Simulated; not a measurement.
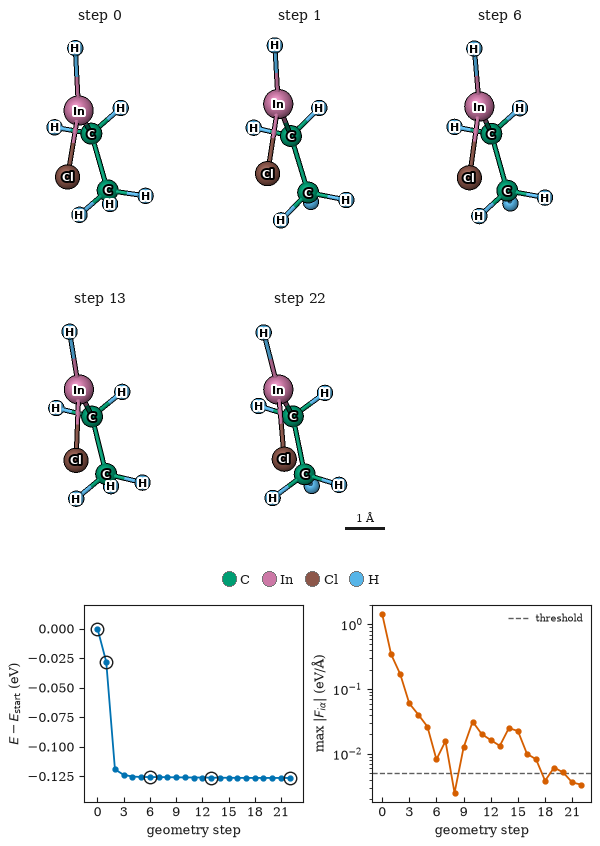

Frames of a relaxation of C₂H₆ClIn, marked on the history of the run. Style: ball-and-stick. Shown from a free direction.

The start comes from GFN2-xTB.

Theory: RKS PBE0-D4/def2-TZVP.

Input
```yaml
crystal:
  periodic: [false, false, false]
  atoms:
    - {symbol: C, position_ang: [-1.285710, 0.265740, 0.294530]}
    - {symbol: C, position_ang: [0.049250, -0.188730, 0.853690]}
    - {symbol: In, position_ang: [1.585410, -0.163310, -0.803640]}
    - {symbol: Cl, position_ang: [0.792330, -0.121750, -2.971130]}
    - {symbol: H, position_ang: [-2.074590, 0.163630, 1.040760]}
    - {symbol: H, position_ang: [-1.241470, 1.311320, -0.016140]}
    - {symbol: H, position_ang: [-1.563260, -0.334600, -0.575610]}
    - {symbol: H, position_ang: [0.399830, 0.459420, 1.655970]}
    - {symbol: H, position_ang: [-0.002870, -1.212370, 1.226660]}
    - {symbol: H, position_ang: [3.341070, -0.179350, -0.705090]}
basis:
  gaussian: {orbitals: def2-TZVP}
hamiltonian: {xc: pbe0, dispersion: d4}
relax: {f_tol: 0.005, max_steps: 150}
```

Run as
```bash
dft run in.yaml --threads 4 --pin off --events-out ev --progress --plain --max-ram 10444MiB
```

What happens along the run?

Answer. The energy falls by 0.126 eV in 22 geometry steps. The largest force component goes from 1.5 to 0.0034 eV/Å. The forces were under the threshold at step 8 (counted from 0), but the run went on from there. Cl4 moves most after the best rigid fit: 0.44 Å. Largest moves by element: Cl 0.44 Å, H 0.30 Å, In 0.14 Å, C 0.08 Å. Among the contacts that change: C2–In3 2.260 → 2.148 Å, In3–Cl4 2.308 → 2.362 Å, In3–H10 1.758 → 1.711 Å. Among the angles between lasting bonds that change: C2–In3–H10 129.6° → 138.4°, C2–In3–Cl4 117.1° → 110.6°, C1–C2–In3 108.9° → 113.9°. Cost: 40 s on 4 threads of Intel Xeon 6975P-C, on a shared host. From step 0 to 1: In and H atoms move most (0.19 Å), energy −0.028 eV. From step 1 to 6: H8 moves most (0.17 Å), energy −0.098 eV. From step 6 to 13: Cl4 moves most (0.18 Å), energy −0.001 eV. From step 13 to 22: Cl4 moves most (0.22 Å), energy 0.000 eV.
